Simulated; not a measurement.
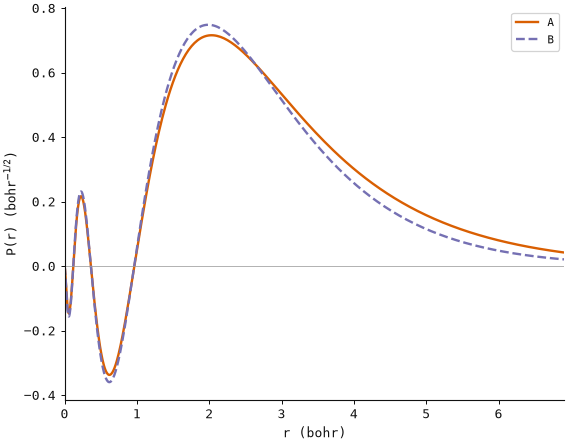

Two charge states of iodine were computed: I in [Kr] 4d10 5s2 5p5 (open shells shared over both j by 2j + 1); I⁺ in [Kr] 4d10 5s2 5p4 (open shells shared over both j by 2j + 1). Computed with the in-house radial solver: Dirac Kohn-Sham, PBE, spin-unpolarised, spherical densities, point nucleus. The speed of light is set to 274.072 atomic units.

The plot shows P(r) = r R(r) of the 5p1/2 orbital in both runs (large components where relativistic).

Which curve belongs to which run?

A is I in [Kr] 4d10 5s2 5p5 (open shells shared over both j by 2j + 1) (⟨r⟩ = 2.47 bohr, eigenvalue −7.29 eV); B is I⁺ in [Kr] 4d10 5s2 5p4 (open shells shared over both j by 2j + 1) (⟨r⟩ = 2.32 bohr, eigenvalue −15.5 eV). Fewer electrons screen less, so the orbital shrinks.

Of two timed runs behind this, the shorter needed 0.18 s of wall time and the longer 0.2 s, on one thread (processor not recorded).
